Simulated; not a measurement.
# ClH4N2Si (SMILES [NH][SiH](N)Cl) (doublet): what the fields show

```yaml
atoms:
  - { symbol: N, position_ang: [-0.4254, 1.1904, -1.2635] }
  - { symbol: Si, position_ang: [-0.4925, -0.1797, -0.1976] }
  - { symbol: N, position_ang: [1.0380, -0.5835, 0.4101] }
  - { symbol: Cl, position_ang: [-1.8813, 0.3507, 1.2424] }
  - { symbol: H, position_ang: [-0.0479, 2.0363, -0.8320] }
  - { symbol: H, position_ang: [-1.0152, -1.3681, -0.8945] }
  - { symbol: H, position_ang: [1.3181, -1.5444, 0.5142] }
  - { symbol: H, position_ang: [1.5984, 0.0414, 0.9651] }
```

Geometry: PBE0-D4/def2-TZVP.

Theory: UKS PBE0-D4/def2-TZVPP.

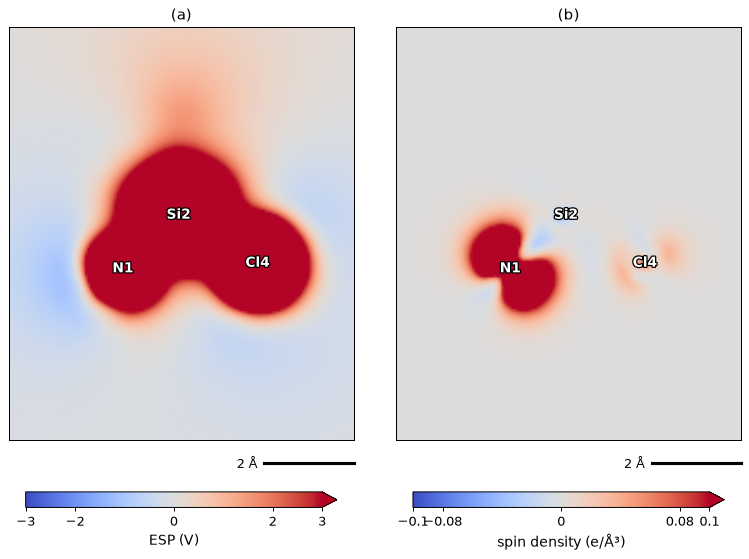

Figure 1. (a) electrostatic potential; (b) spin density (α minus β) on the plane of atoms N1, Si2 and Cl4.

Describe what can be read from this map.

Answer.
- Atoms in the plane: N, Si and Cl.
- The unpaired spin (1 electron) lies mostly on N1 (about 0.8) and Si2 (about 0.1), in electrons by Hirshfeld's partition.
- In this plane, outside the dense part of the molecule, the potential is most negative (−1.1 V) near N1.

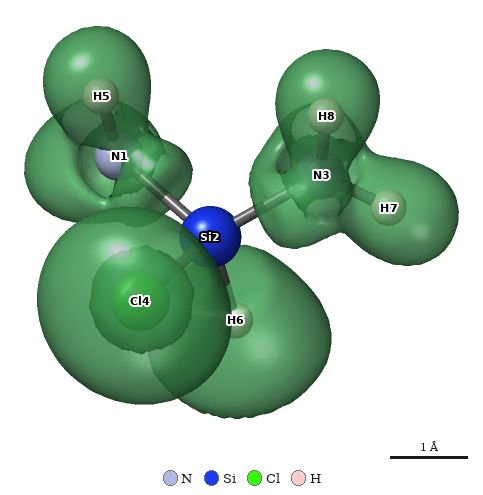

Figure 2. Isosurface of the electron localisation function at 0.75 (green), seen across its widest extent. Only the valence region is drawn (cores and ρ < 0.01 e/Å³ removed).

Where are the electrons localised?

Answer. The ELF exceeds this value in one region around a hydrogen nucleus, one region on Cl in which the atom's valence shell and bonds are merged and two joined regions spread over several atoms (H, N), in which their bonds and any lone pairs are merged. Profiles from the grid: Si–N (1.70 Å): the ELF peaks at about 0.90 between the atoms: a shared but strongly polarised pair. Si–Cl (2.07 Å): the ELF peaks at about 0.85 between the atoms: a polar covalent bond.

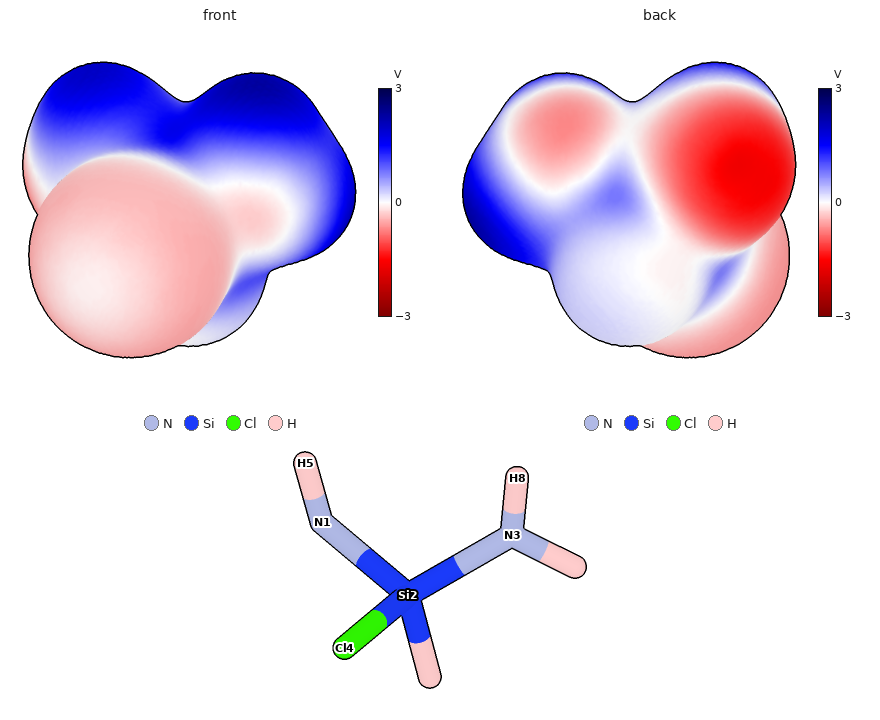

Figure 3. The molecular electrostatic potential painted on the density surface at 0.002 e/bohr³, seen from the front and from behind; red is negative and blue positive. The bare structure is drawn below in the same view.

Describe the electrostatic potential map.

Answer. The most negative region (about −1.6 V) lies over N1, the most positive (about +2.2 V) over H7 and H8. N1 is a likely acceptor of a hydrogen bond.

Run time: the PBE0-D4/def2-TZVPP single point behind this (8 atoms in its input) took 4.6 s of wall time on 4 threads of Arm Neoverse V1. Launch command: `dft run in.yaml --threads 4 --pin off --events-out ev --progress --plain --max-ram 10444MiB`. The host was shared, so the time is rough. The program was a development build.
